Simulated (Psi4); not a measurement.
# wB97X-D/def2-SVP (core potential, sweep point 8) run of ClTl (TlCl)

What is the vertical electron affinity of ClTl (TlCl) at wB97X-D/def2-SVP (core potential, sweep point 8)? 

Program for the calculation: Psi4 1.11.

## (1) Starting point

ClTl: 2 atoms, total charge 0, spin state singlet. SMILES: `[Cl][Tl]`. The bond length is the measured one.

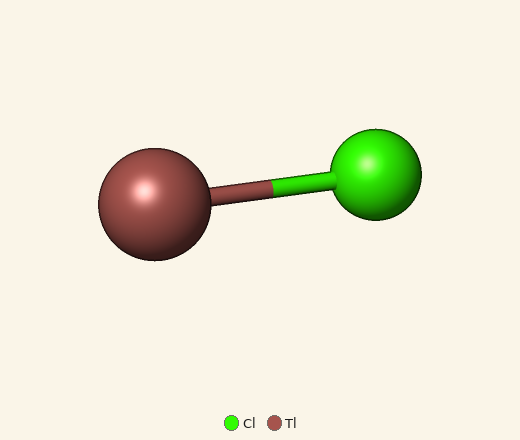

The structure, seen from a chosen angle (chlorine green, thallium brown).

## (2) The energy at wB97X-D/def2-SVP (core potential, sweep point 8)

Input file run.py:

```python
import psi4

psi4.set_memory(1600000000)
psi4.set_num_threads(1)
psi4.core.set_output_file('run.log', False)

molecule = psi4.geometry("""
Cl     0.00000000     0.00000000     0.00000000
Tl     0.00000000     0.00000000     4.69564061
units bohr
symmetry c1
""")

options = {'basis': 'def2-SVP', 'reference': 'rks', 'puream': True, 'scf_type': 'pk', 'dft_radial_points': 250, 'dft_spherical_points': 1202}
psi4.set_options(options)

energy_value = psi4.energy("WB97X-D")
print(f'total energy {energy_value:.8f} hartree = {energy_value * 27.211386:.5f} eV')
```

Run with:

```sh
python run.py
```

run.log, cut to the lines that bear on the results:

```text
[...]
    !!!  WARNING: ECP capability is in beta. Please check occupations closely.  !!!
[...]
  Running in c1 symmetry.
[...]
  Nuclear repulsion =   76.027965010720877
[...]
  Multiplicity = 1
[...]
  Nalpha       = 19
  Nbeta        = 19
[...]
    Number of basis functions: 44
[...]
   @RKS iter   1:  -632.64410354186487   -1.26614e+00   7.05781e-03 ADIIS/DIIS
[...]
   @RKS iter   8:  -632.70415318558571   -2.10810e-09   2.00010e-07 DIIS
[...]
    Orbital Energies [Eh]
    ---------------------
    Doubly Occupied:
       1A   -101.602928     2A     -9.509162     3A     -7.258551
       4A     -7.255757     5A     -7.255757     6A     -5.130099
       7A     -3.099616     8A     -3.099616     9A     -3.092330
      10A     -0.841820    11A     -0.741036    12A     -0.741036
      13A     -0.735204    14A     -0.735204    15A     -0.727875
      16A     -0.486521    17A     -0.349212    18A     -0.349211
      19A     -0.330477
[...]
  @RKS Final Energy:  -632.70415318558571
   => Energetics <=
    Nuclear Repulsion Energy =             76.0279650107208766
    One-Electron Energy =               -1089.8600175214207866
    Two-Electron Energy =                 412.0044018368907359
    DFT Exchange-Correlation Energy =     -30.8764077248283115
    Empirical Dispersion Energy =          -0.0000947869481980
    VV10 Nonlocal Energy =                  0.0000000000000000
    Total Energy =                       -632.7041531855857102
[...]
 Multipole Moments:
 ------------------------------------------------------------------------------------
     Multipole            Electronic (a.u.)      Nuclear  (a.u.)        Total (a.u.)
 ------------------------------------------------------------------------------------
 L = 1.  Multiply by 2.5417464519 to convert [e a0] to [Debye]
 Dipole X            :         -0.0000003            0.0000000           -0.0000003
 Dipole Y            :          0.0000000            0.0000000            0.0000000
 Dipole Z            :         55.4122859          -53.8212269            1.5910590
 Magnitude           :                                                    1.5910590
[...]
```

The script printed:

```text
total energy -632.70415319 hartree = -17216.75694 eV
```

Run time: 6.6 s. Hardware: 1 thread of Intel Xeon 6975P-C (Granite Rapids), shared host; peak memory 0.82 GiB.

## (3) The doublet anion, same level

Input file run.py:

```python
import psi4

psi4.set_memory('1600 MB')
psi4.set_num_threads(1)
psi4.set_output_file('psi4.out', False)

molecule = psi4.geometry("""
-1 2
Cl     0.00000000     0.00000000     0.00000000
Tl     0.00000000     0.00000000     4.69564061
units au
symmetry c1
""")

psi4.set_options({
    'basis': 'def2-SVP',
    'reference': 'uks',
    'puream': True,
    'scf_type': 'pk',
    'dft_radial_points': 250,
    'dft_spherical_points': 1202,
    'maxiter': 150,
})

e_tot, wfn = psi4.energy('wb97x-d', molecule=molecule, return_wfn=True)
print(f'total energy {e_tot:.8f} hartree = {e_tot * 27.211386:.5f} eV')
for k, v in sorted(psi4.core.scalar_variables().items()):
    print(f'{k:45s} {v:18.10f}')
```

Run with:

```sh
python run.py
```

psi4.out, cut to the lines that bear on the results:

```text
[...]
    !!!  WARNING: ECP capability is in beta. Please check occupations closely.  !!!
[...]
  Running in c1 symmetry.
[...]
  Nuclear repulsion =   76.027965010720877
[...]
  Multiplicity = 2
[...]
  Nalpha       = 20
  Nbeta        = 19
[...]
    Number of basis functions: 44
[...]
   @UKS iter   1:  -632.59689041635102   -1.21893e+00   8.45787e-03 ADIIS/DIIS
[...]
   @UKS iter   8:  -632.69577229822858   -1.02678e-07   8.41852e-07 DIIS
[...]
   @S^2 Observed:                7.511447481E-01
[...]
  @UKS Final Energy:  -632.69577229822858
   => Energetics <=
    Nuclear Repulsion Energy =             76.0279650107208766
    One-Electron Energy =               -1097.8818651173214676
    Two-Electron Energy =                 420.1119390031144007
    DFT Exchange-Correlation Energy =     -30.9537164077941469
    Empirical Dispersion Energy =          -0.0000947869481980
    VV10 Nonlocal Energy =                  0.0000000000000000
    Total Energy =                       -632.6957722982284622
[...]
 Multipole Moments:
 ------------------------------------------------------------------------------------
     Multipole            Electronic (a.u.)      Nuclear  (a.u.)        Total (a.u.)
 ------------------------------------------------------------------------------------
 L = 1.  Multiply by 2.5417464519 to convert [e a0] to [Debye]
 Dipole X            :         -0.0000004            0.0000000           -0.0000004
 Dipole Y            :         -0.0000003            0.0000000           -0.0000003
 Dipole Z            :         54.9977736          -53.8212269            1.1765467
 Magnitude           :                                                    1.1765467
[...]
```

The script printed:

```text
total energy -632.69577230 hartree = -17216.52888 eV
CURRENT ENERGY                                   -632.6957722982
CURRENT REFERENCE ENERGY                         -632.6957722982
DD SOLVATION ENERGY                                 0.0000000000
DFT FUNCTIONAL TOTAL ENERGY                      -632.6956775113
DFT TOTAL ENERGY                                 -632.6957722982
DFT VV10 ENERGY                                     0.0000000000
DFT XC ENERGY                                     -30.9537164078
DISPERSION CORRECTION ENERGY                       -0.0000947869
GRID ELECTRONS ALPHA                               20.0000000404
GRID ELECTRONS BETA                                19.0000000401
GRID ELECTRONS TOTAL                               39.0000000805
NUCLEAR REPULSION ENERGY                           76.0279650107
ONE-ELECTRON ENERGY                             -1097.8818651173
PCM POLARIZATION ENERGY                             0.0000000000
PE ENERGY                                           0.0000000000
SCF ITERATION ENERGY                             -632.6957722982
SCF ITERATIONS                                      8.0000000000
SCF TOTAL ENERGY                                 -632.6957722982
TWO-ELECTRON ENERGY                               420.1119390031
WB97X-D DISPERSION CORRECTION ENERGY               -0.0000947869
XC GRID RADIAL POINTS                             250.0000000000
XC GRID SPHERICAL POINTS                         1202.0000000000
XC GRID TOTAL POINTS                           543364.0000000000
```

Run time: 9.3 s. Hardware: 1 thread of Intel Xeon 6975P-C (Granite Rapids), shared host; peak memory 0.82 GiB.

## (4) Outcome

At wB97X-D/def2-SVP (core potential, sweep point 8):

| quantity | value |
| --- | --- |
| singlet ClTl: total energy | -632.70415 Eh |
| singlet ClTl: dipole moment | 4.04 D |
| singlet ClTl: HOMO energy | -8.99 eV |
| singlet ClTl: LUMO energy | -0.08 eV |
| singlet ClTl: HOMO–LUMO gap | 8.91 eV |
| singlet ClTl: dispersion energy | -0.25 kJ/mol |
| doublet anion: total energy | -632.69577 Eh |
| doublet anion: HOMO energy (highest over α and β) | 0.55 eV |
| doublet anion: LUMO energy (lowest over α and β) | 4.91 eV |
| doublet anion: dispersion energy | -0.25 kJ/mol |
| doublet anion: ⟨S²⟩ | 0.751 |
| vertical electron affinity (to the doublet anion) | -0.228 eV |

The anion lies 0.23 eV (5.3 kcal/mol) above the neutral: the electron isn't bound at this level, and such a value depends on the basis. Without diffuse functions anions come out too high. The HOMO of this anion lies above zero, so its frontier levels hang on the basis. The HOMO (doublet anion) lies at positive energy, 0.55 eV: either the electron is unbound or self-interaction and a compact basis push the level up; values depend on the basis.
